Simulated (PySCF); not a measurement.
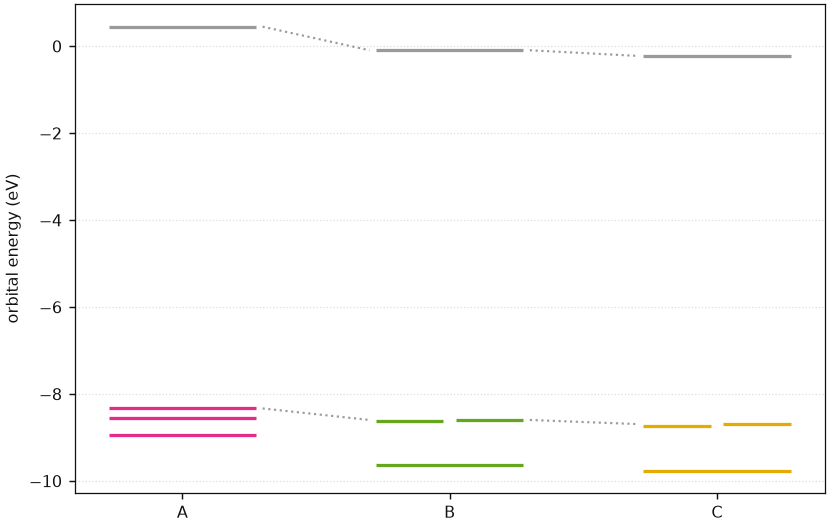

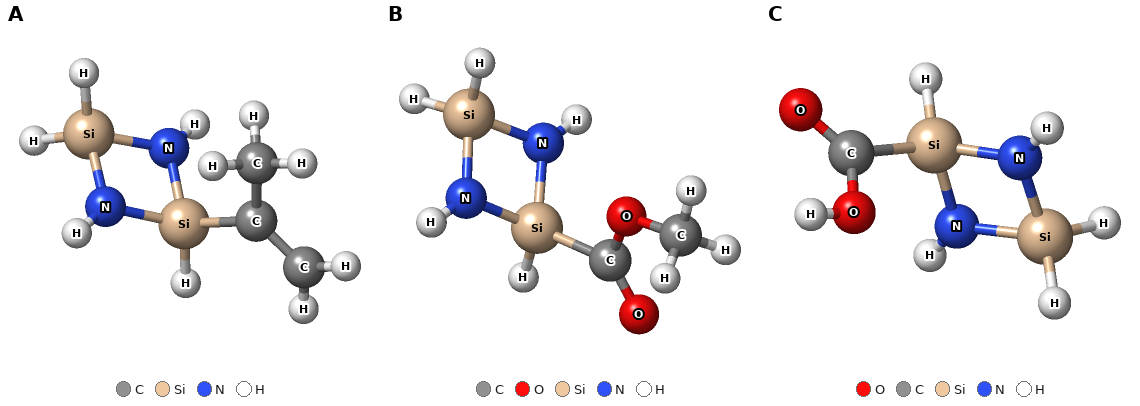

Related molecules: A is C₃H₁₀N₂Si₂, SMILES C=C(C)[SiH]1N[SiH2]N1; B is C₂H₈N₂O₂Si₂, SMILES COC(=O)[SiH]1N[SiH2]N1; C is CH₆N₂O₂Si₂, SMILES O=C(O)[SiH]1N[SiH2]N1. Frontier orbital energies, CAM-B3LYP/def2-SVPD, PySCF, at a GFN2-xTB geometry (no frequency check); drawn are at most three filled levels and, in grey, the LUMO with any level within 0.03 eV of it; dotted lines join the HOMOs and the LUMOs.

Question: What does the change do to the frontier levels?

Answer: From A to B the HOMO falls by 0.26 eV and the LUMO falls by 0.54 eV, so the separation goes from 8.78 to 8.50 eV. From A to C the HOMO falls by 0.36 eV and the LUMO falls by 0.67 eV, so the separation goes from 8.78 to 8.47 eV.

Limits of at least one run: empty levels above zero depend strongly on the basis; one conformer of a flexible molecule; the tight-binding geometry is rougher than a DFT one and adds to the error.

Run times: 3 timed runs behind this (TDDFT CAM-B3LYP/def2-SVPD; inputs of 13 to 17 atoms) needed 38 to 62 s of wall time each, on one thread of Arm Neoverse V1. The hosts were shared, so the times are rough.
